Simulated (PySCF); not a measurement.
## Run report: C$_{2}$H$_{5}$BF$_{2}$O$_{2}$Si, excited-state calculation

System: C$_{2}$H$_{5}$BF$_{2}$O$_{2}$Si.
Method: TDDFT CAM-B3LYP/def2-SVPD, vertical, gas phase, core orbitals frozen in the response (PySCF 2.14.0).

The geometry comes from this level: PBE0-D3(BJ)/def2-SVP. It belongs to a series of runs on one base structure; here: H on Si replaced by BF2.

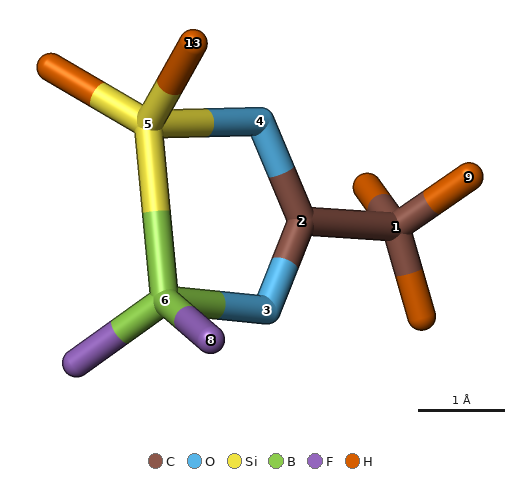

*The structure as given in the input (stick view, seen at a tilt; atoms are numbered from 1 in the order of the input).*

The input
```
{"job": {"kind": "uv", "xc": "CAM-B3LYP", "basis": "def2-SVPD", "ip": true}, "charge": 0, "multiplicity": 1}
C      2.001795    -0.343222     0.024944
C      0.553622    -0.074403    -0.165828
O     -0.246122    -1.022426    -0.337506
O      0.172417     1.152379    -0.140678
Si    -1.612827     1.354810    -0.357966
B     -1.825539    -0.691695    -0.527976
F     -2.148388    -1.159943    -1.761893
F     -2.447492    -1.313937     0.506236
H      2.301252     0.025528     1.017186
H      2.209845    -1.414318    -0.062262
H      2.574976     0.227809    -0.719204
H     -1.689770     2.284060    -1.522452
H     -1.995500     2.108890     0.871701
```

The first line tells a small driver script what to run in PySCF; the rest is the geometry in Å.

Launch command:
```bash
OMP_NUM_THREADS=1 python <driver script> task.json out
```

What the program printed
```
coarse grid: 12328 points
cycle   1  E = -743.0123904062  dE =  1.232e+00  |g| = 1.045e+00  |ddm| = 6.289e+00
cycle   2  E = -742.9118261098  dE =  1.006e-01  |g| = 1.364e+00  |ddm| = 4.410e+00
cycle   3  E = -743.2201891592  dE = -3.084e-01  |g| = 5.795e-02  |ddm| = 2.672e+00
cycle   4  E = -743.2206816974  dE = -4.925e-04  |g| = 4.318e-02  |ddm| = 1.723e-01
cycle   5  E = -743.2210128301  dE = -3.311e-04  |g| = 1.503e-02  |ddm| = 8.611e-02
cycle   6  E = -743.2210521544  dE = -3.932e-05  |g| = 4.024e-03  |ddm| = 2.225e-02
cycle   7  E = -743.2210553778  dE = -3.223e-06  |g| = 1.234e-03  |ddm| = 7.213e-03
final grid: 118040 points
cycle   8  E = -743.3329007301  dE = -4.186e-05  |g| = 4.623e-03  |ddm| = 1.312e-01
cycle   9  E = -743.3328995835  dE =  1.147e-06  |g| = 5.550e-03  |ddm| = 1.475e-02
cycle  10  E = -743.3329047452  dE = -5.162e-06  |g| = 4.174e-04  |ddm| = 6.951e-03
cycle  11  E = -743.3329047716  dE = -2.643e-08  |g| = 2.479e-04  |ddm| = 1.310e-03
cycle  12  E = -743.3329047833  dE = -1.171e-08  |g| = 7.793e-05  |ddm| = 4.495e-04
cycle  13  E = -743.3329047844  dE = -1.073e-09  |g| = 2.455e-05  |ddm| = 1.433e-04
cycle  14  E = -743.3329047845  dE = -1.178e-10  |g| = 6.907e-06  |ddm| = 4.487e-05
```

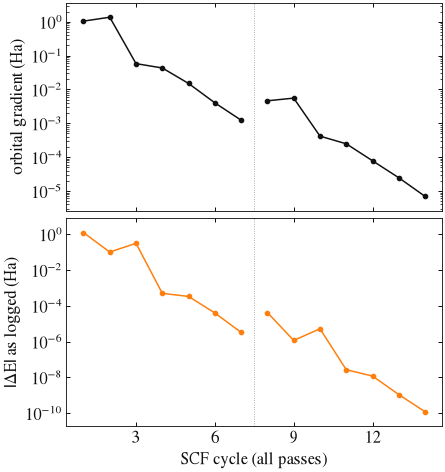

*Convergence of the self-consistent field: orbital gradient and size of the energy change against the SCF cycle. The dotted line marks the change from a coarse to the final integration grid.*

The first 7 cycles use a coarse grid, the final grid takes over at cycle 8, and the field converges after 14 cycles in all.

```
converged SCF energy = -743.3329047845

Static polarisability (au): isotropic 70.292, principal 59.144 71.920 79.814

Singlet excitations
state   eV       nm        f      main configurations
  1   5.3834    230.3   0.00300   H->L 0.97
  2   6.0167    206.1   0.04989   H->L+1 0.90
  3   7.2985    169.9   0.00001   H-3->L 0.82, H-5->L 0.11
  4   7.4365    166.7   0.01352   H->L+2 0.74, H->L+3 0.17
  5   7.6839    161.4   0.00046   H-1->L+1 0.78, H->L+5 0.09
  6   7.7352    160.3   0.04788   H-1->L 0.74
  7   7.9632    155.7   0.07262   H->L+5 0.81, H-1->L+1 0.08
  8   8.2932    149.5   0.00002   H-5->L 0.78
  9   8.3114    149.2   0.01591   H->L+3 0.61, H->L+2 0.15, H->L+8 0.13
 10   8.4884    146.1   0.19339   H->L+4 0.63, H->L+6 0.12, H-1->L 0.10

Triplet excitations (Tamm-Dancoff, eV): 5.2143 5.2269 6.1722 6.8439
Vertical ionisation energy (delta-SCF) = 10.0441 eV
Vertical electron affinity (delta-SCF) = -0.4571 eV
```

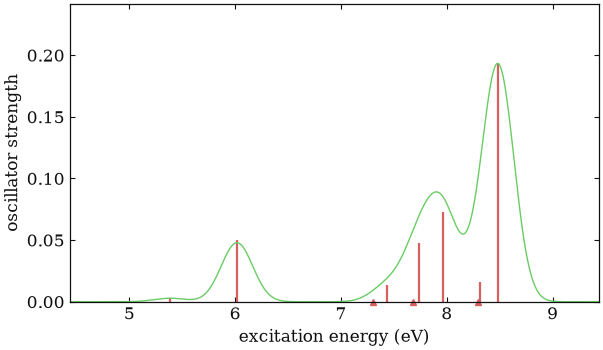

*Computed excitations as sticks (degenerate states added up, dark ones marked on the axis), with a Gaussian envelope of 0.35 eV full width at half maximum, scaled to the tallest.*

Of the 10 states the lowest lies at 5.38 eV (f = 0.003); the strongest line is at 8.49 eV, or 146 nm (f = 0.193).

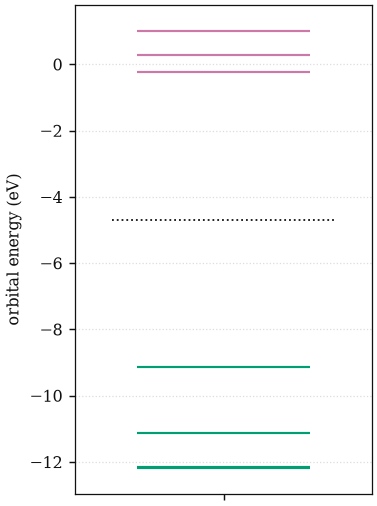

*Orbital energies near the frontier; the dotted line parts filled from empty levels, and levels within 0.02 eV of each other stand side by side.*

Highest filled −9.14 eV, lowest empty −0.23 eV, 8.91 eV apart.

Key numbers

```csv
quantity,value
outcome,converged
total energy,−743.332905 hartree
HOMO,−9.14 eV
LUMO,−0.23 eV
dipole moment,5.08 D
mean polarisability,70.29 a.u.
vertical ionisation energy,10.04 eV
vertical electron affinity,−0.46 eV
lowest singlet excitation,5.38 eV
hardware,"1 CPU thread, shared host"
wall time,2.1 min
peak memory,1.2 GiB
```

Hardware: one thread of Arm Neoverse V1. The machine was shared with other jobs.
